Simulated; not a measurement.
**Phonons of TcSn (built on the sites of a database entry of HfTc) against volume**

Wanted: mode Grüneisen parameters of TcSn (built on the sites of a database entry of HfTc).

Calculated with an electronic-structure code; DFT PBEsol, scalar-relativistic, plane waves, PAW.

The structure was built from a prototype and need not be the compound's stable phase.

### Step 1. The structure

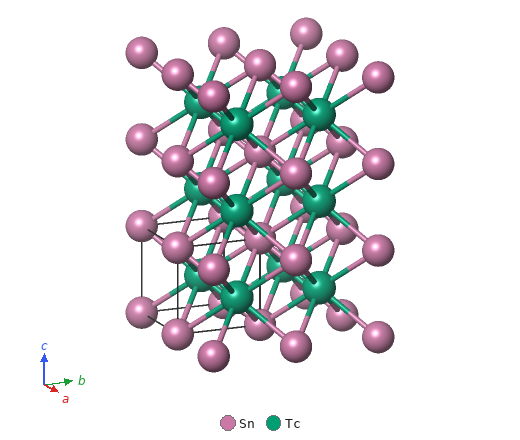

The starting structure, seen slightly off an axis (tin pink, technetium teal). 2×2×3 cells are drawn. Some periodic images of atoms are drawn too.

### Step 2. The dispersion

The cell comes from relaxations at this level that are not shown. Stability and thermal properties need the whole zone. Linear response on a 4×4×4 q mesh gives force constants as far as a supercell of that size would.

File input.yaml:

```yaml
crystal:
  lattice:
    - [3.2213741624, 0.0, 0.0]
    - [0.0, 3.2213741624, 0.0]
    - [0.0, 0.0, 3.2213741624]
  atoms:
    - { symbol: Sn, position: [0.0, 0.0, 0.0] }
    - { symbol: Tc, position: [0.5, 0.5, 0.5] }
kpoints:
  mp_grid: { grid: [12, 12, 12] }
hamiltonian:
  xc: pbesol
scf:
  occupations: { method: methfessel_paxton, width: 0.15 }
output:
  eigenvalues: true
phonons:
  method: dfpt
  qmesh: [4, 4, 4]
  temperatures: { t_max: 1000, t_step: 50 }
  qpath:
    path:
      - [[0.0, 0.0, 0.0], [0.0, 0.5, 0.0], [0.5, 0.5, 0.0], [0.0, 0.0, 0.0], [0.5, 0.5, 0.5], [0.0, 0.5, 0.0]]
      - [[0.5, 0.5, 0.5], [0.5, 0.5, 0.0]]
    npoints: 10
```

The run is started by

```console
$ dft run input.yaml --threads 4 --pin off --max-ram 7168MiB --backend cpu --events-out ev --progress --plain --runs-dir out
```

Numbers of over 12 decimals in the logs are rounded to 6 here.

The log of the run:

```text
Engine: dft, aarch64-unknown-linux-gnu
Pseudopotentials: kind: paw
Pseudopotential: Sn, paw, valence charge 14, recommended cutoff 420 eV (normal), Sn.paw
Pseudopotential: Tc, paw, valence charge 15, recommended cutoff 500 eV (normal), Tc.paw
Functional definition: PBEsol
  exchange = pbesol_x
  correlation = pbesol_c
Crystal: 2 atoms, lattice volume = 33.429 Å³
Basis set: ecut = 500 eV, 847 PW (Γ), exchange–correlation on 48×48×48 points (8 copies of the dense FFT grid, shifted against one another)
Bands: 19, of which v1, the nominal top of the filled ones, is band 15 counted from 1 (14 counted from 0)
Symmetry: 48 space group operations
k-points: 84 of 1728
Non-local potential: Sn, projectors of the file, l = 0: 2, l = 1: 2, l = 2: 2, l = 3: 2
Non-local potential: Tc, projectors of the file, l = 0: 3, l = 1: 3, l = 2: 2, l = 3: 2
PAW form: soft (Blöchl's): semilocal exchange-correlation on the pseudo side does not see the compensation charge
PAW frozen core: Sn, regenerated for the run's functional, and the local potential with it (the file was generated under x = pbe(κ = 0.804, μ = 0.219515), c = pbe(β = 0.066725))
PAW frozen core: Tc, regenerated for the run's functional, and the local potential with it (the file was generated under x = pbe(κ = 0.804, μ = 0.219515), c = pbe(β = 0.066725))
PAW one-centre angular grid: Sn, 590 points (default); XC on 64 Gauss nodes
PAW one-centre angular grid: Tc, 590 points (default); XC on 64 Gauss nodes
Initial density: superposition of atomic densities (chi_scale 0.1, normalization cell, long waves kept (reshape's long-wave potential 0.00 eV rms))
Initial wavefunctions: pseudopotential atomic-orbital guess
Functional: x = pbesol(κ = 0.804, μ = 0.123457), c = pbesol(β = 0.046)
SCF iter   1: F=—  HF=-11287.744527 eV  |F-HF|=—  |Δ(HF+E_count)|=         —  Δρ=5.72e-2  dr2=2.07e0  ethr=3.10e-3  ⟨swp⟩=4.9  Hψ=7285  notcnv=0
preconditioner: auto → none  [metal: Δε(μ)=0.022 eV  Ē_g=15.314 eV  σ=0.150 eV  W_gap=0.13  n_scr=6 (ndim 8)  ℏωp=29.4 eV  f_vac=0.000  D(μ)=2.28/eV (n_scr^D=26)  sad-step TF]
SCF iter   2: F=—  HF=-11287.426852 eV  |F-HF|=—  |Δ(HF+E_count)|=   3.18e-1  S|Δr|=    0.00e0  Δρ=4.12e-2  dr2=1.08e0  ethr=3.10e-3  ⟨swp⟩=2.0  Hψ=2598  notcnv=0  defer=11
SCF iter   3: F=—  HF=-11287.163668 eV  |F-HF|=—  |Δ(HF+E_count)|=   2.63e-1  S|Δr|=    0.00e0  Δρ=5.94e-3  dr2=9.86e-3  ethr=3.10e-3  ⟨swp⟩=2.2  Hψ=2374  notcnv=0  defer=11
SCF iter   4: F=—  HF=-11287.160339 eV  |F-HF|=—  |Δ(HF+E_count)|=   3.33e-3  S|Δr|=    0.00e0  Δρ=1.15e-3  dr2=1.75e-4  ethr=3.40e-5  ⟨swp⟩=2.1  Hψ=3098  notcnv=0  defer=6
SCF iter   5: F=—  HF=-11287.160253 eV  |F-HF|=—  |Δ(HF+E_count)|=   8.66e-5  S|Δr|=    0.00e0  Δρ=1.79e-4  dr2=2.47e-6  ethr=6.03e-7  ⟨swp⟩=2.0  Hψ=2378  notcnv=0  defer=6
SCF iter   6: F=—  HF=-11287.160255 eV  |F-HF|=—  |Δ(HF+E_count)|=   2.14e-6  S|Δr|=    0.00e0  Δρ=2.67e-5  dr2=1.89e-7  ethr=8.53e-9  ⟨swp⟩=2.0  Hψ=2484  notcnv=0  defer=6
SCF iter   7: F=—  HF=-11287.160255 eV  |F-HF|=—  |Δ(HF+E_count)|=  5.22e-10  S|Δr|=    0.00e0  Δρ=2.91e-6  dr2=1.69e-9  ethr=6.52e-10  ⟨swp⟩=2.1  Hψ=2692  notcnv=0  defer=6
SCF iter   8: F=-11287.160255 eV  HF=-11287.160255 eV  |F-HF|=5.46e-12  |Δ(HF+E_count)|=  9.46e-11  S|Δr|=    0.00e0  Δρ=1.66e-7  dr2=6.43e-12  ethr=1.00e-12  ⟨swp⟩=5.3  Hψ=8366  notcnv=0
the search or the solves at the SCF's close seem to have found levels that the self-consistency loop had missed (the run counts 1). By its estimate they hold under 1e-12 electrons; where the run keeps them, the occupations were computed again with them
SCF 1 converged in 8 iterations: F = -11287.160255 eV  dr2 = 6.43e-12
  greatest PAW one-centre occupation: 0.992 electrons in one spin orbital (limit 2), on the Sn atom at site 0 (counted from 0), in its partial waves of l = 2
phonons: the bands overlap, so this run is a metal and interpolates without the dipole-dipole term. If the crystal is really an insulator or semiconductor, its LO-TO splitting is missing
NSCF: frozen V_eff on 84 k-points
NSCF: frozen V_eff on 196 k-points
DFPT response loops at q = (0, 0, 0) (fractional): preconditioner auto → Kerker (q_TF=auto, 2.664 Å⁻¹) (partly filled bands, converged f_vac=0.000); β = 1.00, the filter's whole step (`scf.mixing.beta` (0.50) is not read by the response loops under this deck's `scf.mixing.preconditioner`; to damp them name `kerker` or `kerker_dos`, under which they read `scf.mixing.beta`, and type it under 1.00, their step now; both keys bind the ground state too); Broyden in place of MSR1
NSCF: frozen V_eff on 1176 k-points
DFPT response loops at q = (0, 0, 0.25) (fractional): mixed as the last ones told, above
NSCF: frozen V_eff on 686 k-points
DFPT response loops at q = (0, 0, -0.5) (fractional): mixed as the last ones told, above
NSCF: frozen V_eff on 2016 k-points
DFPT response loops at q = (0, 0.25, 0.25) (fractional): mixed as the last ones told, above
NSCF: frozen V_eff on 1176 k-points
DFPT response loops at q = (0, 0.25, -0.5) (fractional): mixed as the last ones told, above
NSCF: frozen V_eff on 686 k-points
DFPT response loops at q = (0, -0.5, -0.5) (fractional): mixed as the last ones told, above
NSCF: frozen V_eff on 1872 k-points
DFPT response loops at q = (0.25, 0.25, 0.25) (fractional): mixed as the last ones told, above
NSCF: frozen V_eff on 2016 k-points
DFPT response loops at q = (0.25, 0.25, -0.5) (fractional): mixed as the last ones told, above
NSCF: frozen V_eff on 1176 k-points
DFPT response loops at q = (0.25, -0.5, -0.5) (fractional): mixed as the last ones told, above
NSCF: frozen V_eff on 392 k-points
DFPT response loops at q = (-0.5, -0.5, -0.5) (fractional): mixed as the last ones told, above
SCF converged after 8 iterations
Stability not checked: this state was not tested for a lower state beside it, because cold or Methfessel-Paxton smearing, or corrected tetrahedra, fill the levels in a way that the test cannot read (fill_not_monotonic; see scf.lower_state_search)
Free energy (F): -11287.160255 eV
Harris-Foulkes:  -11287.160255 eV  (|F-HF|=5.46e-12)
Internal energy: -11287.159851 eV  (E = F + TS)
E sigma→0 (E₀):  -11287.160154 eV
Entropy (-TS):   -0.000403 eV (-0.202 meV/atom)
Fermi energy:    18.676712 eV
--- Per-component energies (eV) ---
  E_band       = -67.095881
  E_kinetic    = 818.145689
  E_local      = -1801.635623  (includes V_loc(G=0)·N_el)
  E_nonlocal   = 258.862243
  E_hartree    = 766.631156
  E_xc         = -618.043143
  E_vxc        = -392.595582  (∫ρ·V_xc dr)
  E_paw        = -7289.117571  (= ΣΔE_a)
  E_vpaw       = -483.134880  (= ΣTr[D̂ρ^β])
  E_aug_tail   = -0.000014  (compensation charges beyond the density's cutoff)
  E_ewald      = -3422.514273
  E_core_change = 0.511684  (= ΣΔE_core)
  E_smearing   = -0.000403  (= −TS)
  E_closure    = 0.000000  (closes the sum)
  Σ components = -11287.160255   (vs F -11287.160255, Δ=0.00e0)
--- Band table (eV; the first three rows and the last of 84) ---
  k-point 0: bands = [... 11 lower, 15.9055, 19.0896, 19.0896, 19.0896, 21.8503, 21.8503, 21.8503, 28.2994]
  k-point 1: bands = [... 11 lower, 15.9238, 18.8012, 18.8012, 19.0867, 21.3424, 22.2612, 22.2612, 28.6725]
  k-point 2: bands = [... 11 lower, 15.9745, 18.2290, 18.2290, 19.0788, 20.4371, 23.2043, 23.2043, 28.8002]
  k-point 83: bands = [... 11 lower, 13.6553, 15.7563, 20.2918, 20.2918, 22.5204, 22.5204, 22.5204, 25.0730]
--- Phonons (Γ-DFPT): 2 representative perturbations + reference (Σ response iterations 6) ---
  ASR residual: 1.584e-4 → 0.000e0 eV/Å²; symmetrization residual: 1.096e-5 eV/Å²
  ASR residual per site (eV/Å²): 6.03e-5 1.58e-4
  Γ frequencies (cm⁻¹): 0.00 0.00 0.00 188.52 188.52 188.52
--- Phonons (arbitrary-q DFPT): 10 irreducible q on the 4×4×4 mesh ---
  q = [0.0000, 0.0000, 0.0000] (star 1, of the zone-centre solve; hermiticity 3.13e-6, symmetrization 9.42e-12): -0.00 -0.00 0.00 188.52 188.52 188.52
  q = [0.0000, 0.0000, 0.2500] (star 6, 4 solved perturbations in 1848 linear systems a pass and spin channel, the states on 588 of 1728 k-point pairs; hermiticity 8.21e-6, symmetrization 8.64e-13): 65.96 65.96 117.94 168.63 168.63 187.98
  q = [0.0000, 0.0000, -0.5000] (star 3, 4 solved perturbations in 1078 linear systems a pass and spin channel, the states on 343 of 1728 k-point pairs; hermiticity 2.72e-7, symmetrization 1.45e-7): 101.41 101.41 134.35 134.35 175.85 192.73
  q = [0.0000, 0.2500, 0.2500] (star 12, 4 solved perturbations in 3108 linear systems a pass and spin channel, the states on 1008 of 1728 k-point pairs; hermiticity 1.28e-6, symmetrization 9.45e-14): 72.54 96.14 138.23 160.74 167.24 197.22
  q = [0.0000, 0.2500, -0.5000] (star 12, 6 solved perturbations on 588 of 1728 k-point pairs; hermiticity 3.47e-6, symmetrization 1.34e-7): 109.38 111.58 127.89 138.48 203.06 203.54
  q = [0.0000, -0.5000, -0.5000] (star 3, 4 solved perturbations in 1078 linear systems a pass and spin channel, the states on 343 of 1728 k-point pairs; hermiticity 2.56e-6, symmetrization 3.42e-11): 87.29 87.29 113.18 119.40 221.24 221.24
  q = [0.2500, 0.2500, 0.2500] (star 8, 2 solved perturbations on 936 of 1728 k-point pairs; hermiticity 1.06e-6, symmetrization 5.45e-13): 95.50 95.50 122.64 180.02 183.63 183.63
  q = [0.2500, 0.2500, -0.5000] (star 12, 4 solved perturbations in 3108 linear systems a pass and spin channel, the states on 1008 of 1728 k-point pairs; hermiticity 1.48e-6, symmetrization 1.51e-7): 96.29 110.28 124.49 159.11 193.02 205.23
  q = [0.2500, -0.5000, -0.5000] (star 6, 4 solved perturbations in 1848 linear systems a pass and spin channel, the states on 588 of 1728 k-point pairs; hermiticity 4.46e-7, symmetrization 8.59e-9): 104.32 104.32 119.76 155.24 204.23 204.23
  q = [-0.5000, -0.5000, -0.5000] (star 1, 2 solved perturbations on 196 of 1728 k-point pairs; hermiticity 1.03e-10, symmetrization 5.13e-11): 115.26 115.26 115.26 184.37 184.37 184.37
  sum rule: each row above includes the acoustic sum rule's correction from the zone centre's row sums; it moved no ω² by more than (0.66 cm⁻¹)²
  mesh force constants: q→R imaginary residual 2.95e-18; ASR residual 1.584e-4 → 0.000e0 eV/Å²; symmetrization residual 8.882e-15 eV/Å²
  interpolated dispersion: 62 rows × 6 modes
  density of states and harmonic sums: on the 20×20×20 q-mesh, interpolated from the force constants of a 4×4×4 supercell (no non-analytic term)
  largest difference from the sums on the solved wave vectors: F 1.24e-2 eV, S 1.64e-5 and C_V 4.01e-6 eV/K
  zero-point energy: 0.053166 eV/cell   skipped modes (ω ≤ 0): 3   left out of the sums: 6.25e-5 of the cell's modes: C_V's classical limit lies that fraction below 3 k_B per atom; for a crystal, a wire or a layer, F and S can be off by more, and a phonons.interpolated_qmesh denser along its periods is the remedy for the sampling
```

Run time: 4.7 min. Hardware: 4 threads of Arm Neoverse V2, shared host; peak memory 2.1 GiB; 18 min of CPU time.

The column dr2 measures how far the density is from self-consistency, as an energy; F and HF (Harris–Foulkes) agree once it is small.

This step gave:

```
volume per atom                                         : 16.71 Å³
gap on the k-mesh                                       : 0 eV
sum-rule residual before enforcement                    : 1.58e-4 eV/Å²
lowest frequency on the path                            : 0 cm⁻¹
point group                                             : m-3m
highest frequency on the path or at a solved wavevector : 221.2 cm⁻¹
mean frequency                                          : 142.9 cm⁻¹
Debye temperature (second moment)                       : 278 K
logarithmic mean frequency                              : 135.5 cm⁻¹
highest optical mode at the zone centre (no LO-TO term) : 188.5 cm⁻¹
lowest optical zone-centre mode                         : 188.5 cm⁻¹
lowest mode on the q mesh (acoustic modes at Γ apart)   : 65.96 cm⁻¹
zero-point energy per atom                              : 26.58 meV
heat capacity at 300 K                                  : 23.91 J/(mol atoms K)
vibrational entropy at 300 K                            : 36.22 J/(mol atoms K)
```

Frequencies (cm⁻¹) solved at each irreducible wavevector; negative means imaginary. Frequencies by wavevector, by row:

```tsv
q in reciprocal lattice units	star	mode 1	mode 2	mode 3	mode 4	mode 5	mode 6
0 0 0	1	0	0	0	188.5	188.5	188.5
0 0 0.25	6	66	66	117.9	168.6	168.6	188
0 0 -0.5	3	101.4	101.4	134.3	134.3	175.8	192.7
0 0.25 0.25	12	72.5	96.1	138.2	160.7	167.2	197.2
0 0.25 -0.5	12	109.4	111.6	127.9	138.5	203.1	203.5
0 -0.5 -0.5	3	87.3	87.3	113.2	119.4	221.2	221.2
0.25 0.25 0.25	8	95.5	95.5	122.6	180	183.6	183.6
0.25 0.25 -0.5	12	96.3	110.3	124.5	159.1	193	205.2
0.25 -0.5 -0.5	6	104.3	104.3	119.8	155.2	204.2	204.2
-0.5 -0.5 -0.5	1	115.3	115.3	115.3	184.4	184.4	184.4
```

Symmetry leaves 10 wavevectors to solve. The lowest mode among them, the acoustic zeros apart, lies at q = (0, 0, 0.25) and is real, 66.0 cm⁻¹.

### Step 3. Relaxing at another volume, volume ratio 0.97

The volume is scaled by 0.97 and held; symmetry leaves nothing to relax, so this is a single point. The modes can then be followed against volume.

input.yaml, the sections that differ from step 2:

```yaml
crystal:
  lattice:
    - [3.1888328046, 0.0, 0.0]
    - [0.0, 3.1888328046, 0.0]
    - [0.0, 0.0, 3.1888328046]
  atoms:
    - { symbol: Sn, position: [0.0, 0.0, 0.0] }
    - { symbol: Tc, position: [0.5, 0.5, 0.5] }
output:
  forces: true
  stress: true
  eigenvalues: true
# kpoints, hamiltonian, scf: as in step 2
# phonons: removed
```

The log of the run:

```text
[...]
Crystal: 2 atoms, lattice volume = 32.426 Å³
Basis set: ecut = 500 eV, 799 PW (Γ), exchange–correlation on 48×48×48 points (8 copies of the dense FFT grid, shifted against one another)
Bands: 19, of which v1, the nominal top of the filled ones, is band 15 counted from 1 (14 counted from 0)
Symmetry: 48 space group operations
[...]
k-points: 84 of 1728
[...]
--- Band table (eV; the first three rows and the last of 84) ---
  k-point 0: bands = [... 11 lower, 16.4755, 19.8070, 19.8070, 19.8070, 22.6307, 22.6307, 22.6307, 29.4769]
  k-point 1: bands = [... 11 lower, 16.4933, 19.5031, 19.5031, 19.8032, 22.1242, 23.0598, 23.0598, 29.8298]
  k-point 2: bands = [... 11 lower, 16.5426, 18.9034, 18.9034, 19.7929, 21.2111, 24.0393, 24.0393, 29.6469]
  k-point 83: bands = [... 11 lower, 14.1620, 16.5654, 21.0639, 21.0639, 23.3157, 23.3157, 23.3157, 26.0032]
[key lines of the parts left out:]
SCF converged after 7 iterations
Free energy (F): -11287.141068 eV
Fermi energy:    19.373154 eV
P = ⅓ Tr σ = 6.3102 GPa (63.102 kbar)
```

It took 1 s on 4 threads; peak memory 0.36 GiB; 3.5 s of CPU time.

Numbers from this step:

| Item | Value |
| --- | --- |
| pressure | 6.310 GPa |
| volume per atom | 16.21 Å³ |

The run ends at a pressure of 6.31 GPa.

### Step 4. Phonons at the other volume, volume ratio 0.97

The phonons are repeated at this volume on the same k and q meshes.

input.yaml, the sections that differ from step 3:

```yaml
output:
  eigenvalues: true
phonons:
  method: dfpt
  qmesh: [4, 4, 4]
  temperatures: { t_max: 1000, t_step: 50 }
  qpath:
    path:
      - [[0.0, 0.0, 0.0], [0.0, 0.5, 0.0], [0.5, 0.5, 0.0], [0.0, 0.0, 0.0], [0.5, 0.5, 0.5], [0.0, 0.5, 0.0]]
      - [[0.5, 0.5, 0.5], [0.5, 0.5, 0.0]]
    npoints: 10
# crystal, kpoints, hamiltonian, scf: as in step 3
```

The log of the run:

```text
[...]
Crystal: 2 atoms, lattice volume = 32.426 Å³
Basis set: ecut = 500 eV, 799 PW (Γ), exchange–correlation on 48×48×48 points (8 copies of the dense FFT grid, shifted against one another)
Bands: 19, of which v1, the nominal top of the filled ones, is band 15 counted from 1 (14 counted from 0)
Symmetry: 48 space group operations
k-points: 84 of 1728
[...]
SCF iter   1: F=—  HF=-11287.735964 eV  |F-HF|=—  |Δ(HF+E_count)|=         —  Δρ=5.83e-2  dr2=2.05e0  ethr=3.10e-3  ⟨swp⟩=5.0  Hψ=7407  notcnv=0
[...]
SCF iter   9: F=-11287.141068 eV  HF=-11287.141068 eV  |F-HF|=5.46e-12  |Δ(HF+E_count)|=  5.28e-11  S|Δr|=    0.00e0  Δρ=5.04e-8  dr2=8.08e-13  ethr=1.00e-12  ⟨swp⟩=6.7  Hψ=6802  notcnv=0
SCF 1 converged in 9 iterations: F = -11287.141068 eV  dr2 = 8.08e-13
[...]
NSCF: frozen V_eff on 84 k-points
[...]
SCF converged after 9 iterations
[...]
Free energy (F): -11287.141068 eV
[...]
Internal energy: -11287.140563 eV  (E = F + TS)
E sigma→0 (E₀):  -11287.140942 eV
Entropy (-TS):   -0.000505 eV (-0.252 meV/atom)
Fermi energy:    19.373110 eV
[...]
--- Band table (eV; the first three rows and the last of 84) ---
  k-point 0: bands = [... 11 lower, 16.4755, 19.8069, 19.8069, 19.8069, 22.6307, 22.6307, 22.6307, 29.4769]
  k-point 1: bands = [... 11 lower, 16.4932, 19.5031, 19.5031, 19.8031, 22.1242, 23.0598, 23.0598, 29.8298]
  k-point 2: bands = [... 11 lower, 16.5426, 18.9033, 18.9033, 19.7928, 21.2111, 24.0393, 24.0393, 29.6469]
  k-point 83: bands = [... 11 lower, 14.1619, 16.5655, 21.0639, 21.0639, 23.3157, 23.3157, 23.3157, 26.0032]
[...]
ASR residual: 6.753e-5 → 0.000e0 eV/Å²; symmetrization residual: 6.213e-6 eV/Å²
  ASR residual per site (eV/Å²): 5.95e-5 6.75e-5
  Γ frequencies (cm⁻¹): 0.00 0.00 0.00 203.32 203.32 203.32
--- Phonons (arbitrary-q DFPT): 10 irreducible q on the 4×4×4 mesh ---
[...]
interpolated dispersion: 62 rows × 6 modes
[...]
```

Run time: 4.6 min. Hardware: 4 threads; peak memory 2 GiB.

This step gave:

- sum-rule residual before enforcement: 6.75e-5 eV/Å²
- highest frequency on the path or at a solved wavevector: 238.6 cm⁻¹
- mean frequency: 153.6 cm⁻¹
- Debye temperature (second moment): 299 K
- logarithmic mean frequency: 145.4 cm⁻¹
- highest optical mode at the zone centre (no LO-TO term): 203.3 cm⁻¹
- lowest optical zone-centre mode: 203.3 cm⁻¹
- lowest mode on the q mesh (acoustic modes at Γ apart): 71.97 cm⁻¹
- zero-point energy per atom: 28.56 meV
- heat capacity at 300 K: 23.75 J/(mol atoms K)
- vibrational entropy at 300 K: 34.54 J/(mol atoms K)

Frequencies (cm⁻¹) solved at each irreducible wavevector; negative means imaginary. Frequencies by wavevector, by row:

```tsv
q in reciprocal lattice units	star	mode 1	mode 2	mode 3	mode 4	mode 5	mode 6
0 0 0	1	0	0	0	203.3	203.3	203.3
0 0 0.25	6	72	72	125.5	182.4	182.4	202.2
0 0 -0.5	3	113	113	143.5	143.5	189.6	203.7
0 0.25 0.25	12	75.6	102.5	150.2	172.8	177.8	213.7
0 0.25 -0.5	12	115.5	118.8	137.5	148.5	218.5	219.2
0 -0.5 -0.5	3	91.1	91.1	117.7	129.4	238.6	238.6
0.25 0.25 0.25	8	102.9	102.9	131.2	194.6	198.7	198.7
0.25 0.25 -0.5	12	103.1	122.5	130.1	169	209.5	220.4
0.25 -0.5 -0.5	6	112	112	129	165.2	219	219
-0.5 -0.5 -0.5	1	127.7	127.7	127.7	194.7	194.7	194.7
```

The highest optical mode at the zone centre (no LO-TO term) is 203.3 cm⁻¹, +14.8 cm⁻¹ against the base run.

(Continued in part 2 of 2.)

[Logs are printed without paths, hosts, clocks, repeated set-up lines and the standing remarks that a program may print on its own settings, such as how far it seeks lower states.]

[Hosts, paths, dates, database ids (printed as entryN), source tags and the programs' standing remarks are cut or masked in the printed files.]
